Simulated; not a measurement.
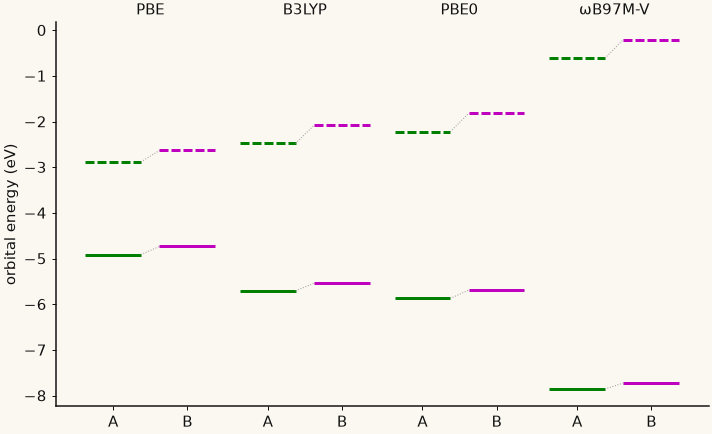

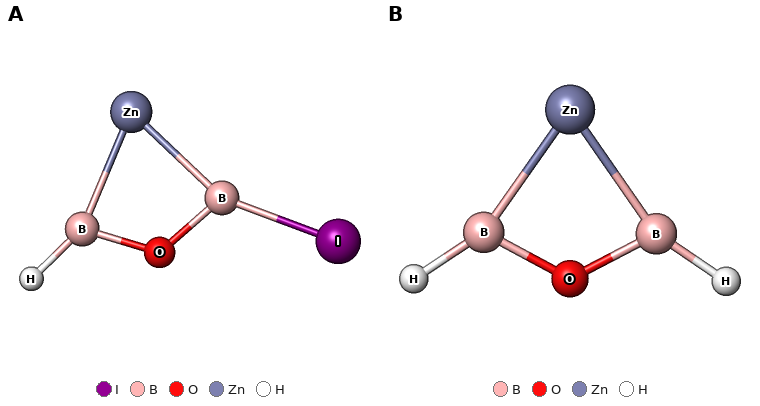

One change: A, ZnB₂HOI (SMILES I[B]1O[BH][Zn]1), becomes B, ZnB₂H₂O (SMILES [BH]1O[BH][Zn]1). I on B is replaced by H. HOMO (solid) and LUMO (dashed) computed in def2-TZVPP at PBE0-D4/def2-TZVP geometries, both minima by their frequencies, gas phase.

**What does the change do to HOMO and LUMO?**

PBE: the HOMO rises by 0.18 eV, the LUMO rises by 0.25 eV, and the separation goes from 2.03 to 2.10 eV. B3LYP: the HOMO rises by 0.17 eV, the LUMO rises by 0.40 eV, and the separation goes from 3.23 to 3.46 eV. PBE0: the HOMO rises by 0.18 eV, the LUMO rises by 0.41 eV, and the separation goes from 3.65 to 3.87 eV. ωB97M-V: the HOMO rises by 0.13 eV, the LUMO rises by 0.41 eV, and the separation goes from 7.24 to 7.52 eV.

**Do the functionals agree on the effect?**

They agree on the direction for both levels; the HOMO shift lies between 0.13 and 0.18 eV and the LUMO shift between 0.25 and 0.41 eV, while the separations themselves differ by up to 5.4 eV between functionals.

Note: core potentials past krypton; spin-orbit coupling is left out, and with I it can shift these values.
